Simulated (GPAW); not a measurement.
**Two attempts at C3H2ClF (SMILES C#CC(F)Cl)**

Wanted: the charge distribution of C3H2ClF, PBE/dzp (scalar-relativistic datasets).

The results are computed with GPAW 26.7.0.

3 further runs of the same task are left out: 3 set aside as unsound or not needed.

## 1. The system as given

The species is C3H2ClF (7 atoms), meant as a singlet with charge 0. As SMILES, `C#CC(F)Cl`. The coordinates come from a GFN2-xTB relaxation.

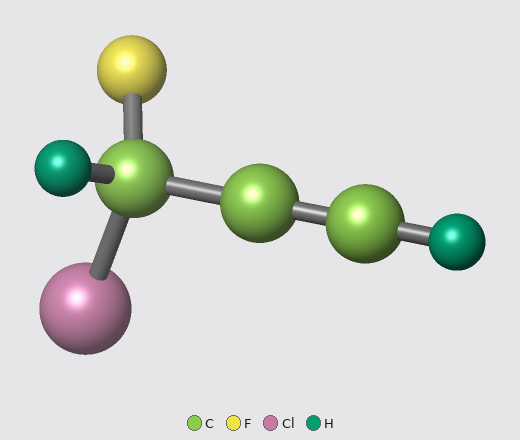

The structure, seen from a chosen angle (carbon green, fluorine yellow, chlorine pink, hydrogen teal).

## 2. First attempt

File sp.py:

```python
from ase import Atoms
from gpaw import GPAW

atoms = Atoms('CCCFClHH',
    positions=[[ -0.934410,   0.196470,   1.463760],
               [ -0.250000,   0.006780,   0.500250],
               [  0.530590,  -0.209340,  -0.695580],
               [ -0.041120,  -1.142760,  -1.502200],
               [  0.654880,   1.334690,  -1.619340],
               [ -1.511700,   0.358530,   2.325300],
               [  1.551760,  -0.544360,  -0.472200]])
atoms.center(vacuum=4.5)

gpaw_calc = GPAW(mode='lcao',
                 maxiter=85,
                 xc='PBE',
                 h=0.2,
                 basis='dzp',
                 charge=-2,
                 txt='-')
atoms.calc = gpaw_calc

energy = atoms.get_potential_energy()
print(f'Energy                  {energy:.5f} eV')
forces = atoms.get_forces()
print('Forces (eV/Ang)')
for symbol, f in zip(atoms.symbols, forces):
    print(f'{symbol:2} {f[0]:9.4f} {f[1]:9.4f} {f[2]:9.4f}')
homo, lumo = gpaw_calc.get_homo_lumo()
print(f'HOMO                    {homo:.3f} eV')
print(f'LUMO                    {lumo:.3f} eV')
print(f'Gap: {lumo - homo:.3f} eV')
```

On the command line:

```
$ OMP_NUM_THREADS=1 python sp.py
```

What it wrote:

```text
[...]
Number of symmetries: 1
[...]
  Number of IBZ points: 1
[...]
basis functions: 75
Spin-components: 1 (collinear spins)
Bands:           22
[...]
  Valence electrons: 28.0
[...]
  Grid points: [60 56 64]
  Charge: -2.0  # |e|
[...]
    cutoffs:
[...]
occupation numbers:
  # Zero width
[...]
xc functional:
  name: PBE with 2 nearest neighbor stencil
[...]
|iter     |     time |      energy | eigst |  dens |
[...]
|iter:   1| 00:00:03 |  -28.585537 |      c|       |
[...]
|iter:  13| 00:00:08 |  -25.096951c|      c| -4.23c|
Converged in 13 steps
[...]
Energy contributions relative to reference atoms: (reference = -18376.894852)
Energy contributions:
  Kinetic:          76.078369
  Coulomb:         -46.846515
  Zero:              0.922588
  External:          0.000000
  Xc:              -55.251393
  Entropy:           0.000000
  Spinorbit:         0.000000
  ----------------------------
  Free energy:     -25.096951
  Extrapolated:    -25.096951
dipole moment: (-12.023865, -11.993521, -11.710901)  # |e|*Ang
Fermi level: 11.554
Eigenvalues  # (at kpt = [0.000, 0.000, 0.000])
| band index |      eig [eV] | occ [0-2] |
|------------|---------------|-----------|
|          0 |       -18.907 |     2.000 |
|        ... |               |           |
|          7 |         0.360 |     2.000 |
|          8 |         2.814 |     2.000 |
|          9 |         3.226 |     2.000 |
|         10 |         4.615 |     2.000 |
|         11 |         4.988 |     2.000 |
|         12 |         5.304 |     2.000 |
|         13 |         5.837 |     2.000 |
|         14 |        11.498 |     2.000 |
|         15 |        11.610 |     0.000 |
|         16 |        12.272 |     0.000 |
[...]
Gap: 0.112 eV
Transition (v -> c):
[...]
Forces (eV/Ang)
C    -5.2422    2.0576    7.2411
C     7.1476   -4.5207   -8.7704
C    -1.3802   -3.6346   10.8708
F    -1.4750   -1.9148   -4.0600
Cl    0.7718    7.9520   -6.9738
H    -0.8156    0.5084    1.2206
H     0.9760   -0.4125    0.3159
HOMO                    11.498 eV
LUMO                    11.610 eV
Gap: 0.112 eV
```

Run time: 9.1 s. Hardware: 1 thread of Arm Neoverse V2, shared host; peak memory 0.6 GiB.

## 3. What went wrong

The run finished; that doesn't make the result usable.

What is wrong: the charge typed isn't that of the species meant. Among its listed settings the sound run differs in this, and the input shows the rest: charge 0 in place of -2.

## 4. Try two

File gs.py:

```python
import numpy as np
from ase import Atoms
from ase.units import Debye
from gpaw import GPAW

# Atomic positions
system = Atoms(['C', 'C', 'C', 'F', 'Cl', 'H', 'H'],
    positions=[[ -0.934410,   0.196470,   1.463760],
               [ -0.250000,   0.006780,   0.500250],
               [  0.530590,  -0.209340,  -0.695580],
               [ -0.041120,  -1.142760,  -1.502200],
               [  0.654880,   1.334690,  -1.619340],
               [ -1.511700,   0.358530,   2.325300],
               [  1.551760,  -0.544360,  -0.472200]])
system.center(vacuum=4.5)

# DFT calculator
gpaw_calc = GPAW(mode='lcao', xc='PBE', h=0.2, maxiter=100, basis='dzp', txt='-')
system.calc = gpaw_calc

energy = system.get_potential_energy()
print(f'Energy: {energy:.5f} eV')
forces = system.get_forces()
print('Forces (eV/Ang)')
for symbol, f in zip(system.symbols, forces):
    print(f'{symbol:2} {f[0]:9.4f} {f[1]:9.4f} {f[2]:9.4f}')
dipole = system.get_dipole_moment() / Debye
print(f'Dipole: {np.linalg.norm(dipole):.3f} D')
homo, lumo = gpaw_calc.get_homo_lumo()
print(f'HOMO: {homo:.3f} eV')
print(f'LUMO = {lumo:.3f} eV')
print(f'Gap: {lumo - homo:.3f} eV')
```

On the command line:

```
$ python gs.py > gs.log
```

What it wrote:

```text
[...]
Number of symmetries: 1
[...]
  Number of IBZ points: 1
[...]
basis functions: 75
Spin-components: 1 (collinear spins)
Bands:           21
[...]
  Valence electrons: 28.0
[...]
  Grid points: [60 56 64]
  Charge: 0.0  # |e|
[...]
    cutoffs:
[...]
occupation numbers:
  # Zero width
[...]
xc functional:
  name: PBE with 2 nearest neighbor stencil
[...]
|iter     |     time |      energy | eigst |  dens |
[...]
|iter:   1| 00:00:03 |  -37.212653 |      c|       |
[...]
|iter:   9| 00:00:07 |  -35.534475c|      c| -4.07c|
Converged in 9 steps
[...]
Energy contributions relative to reference atoms: (reference = -18376.894852)
Energy contributions:
  Kinetic:          41.046779
  Coulomb:         -40.484606
  Zero:              0.922244
  External:          0.000000
  Xc:              -37.018892
  Entropy:           0.000000
  Spinorbit:         0.000000
  ----------------------------
  Free energy:     -35.534475
  Extrapolated:    -35.534475
dipole moment: (0.057052, -0.028724, 0.326943)  # |e|*Ang
Fermi level: -4.138
Eigenvalues  # (at kpt = [0.000, 0.000, 0.000])
| band index |      eig [eV] | occ [0-2] |
|------------|---------------|-----------|
|          0 |       -30.801 |     2.000 |
|        ... |               |           |
|          6 |       -12.894 |     2.000 |
|          7 |       -12.098 |     2.000 |
|          8 |        -9.170 |     2.000 |
|          9 |        -9.060 |     2.000 |
|         10 |        -7.774 |     2.000 |
|         11 |        -7.313 |     2.000 |
|         12 |        -7.259 |     2.000 |
|         13 |        -6.956 |     2.000 |
|         14 |        -1.321 |     0.000 |
|         15 |        -0.761 |     0.000 |
[...]
Gap: 5.635 eV
Transition (v -> c):
[...]
Forces (eV/Ang)
C    -0.6841    0.1725    1.0473
C     1.1878   -0.3050   -1.8012
C     0.1767    0.6021   -0.0674
F    -0.5933   -0.9006   -0.6960
Cl    0.1714    0.1939   -0.0464
H    -0.9423    0.2511    1.3872
H     0.6669   -0.0261    0.1391
Dipole: 1.600 D
HOMO: -6.956 eV
LUMO = -1.321 eV
Gap: 5.635 eV
```

It took 7 s on 1 thread of Arm Neoverse V2, shared host; peak memory 0.54 GiB.

## 5. Results

Level: PBE/dzp (scalar-relativistic datasets).

```
                                              quantity        value
energy as printed (from the program's reference atoms)  -35.5345 eV
                                         dipole moment       1.60 D
                                           HOMO energy     -6.96 eV
                                           LUMO energy     -1.32 eV
                                         HOMO–LUMO gap      5.64 eV
```
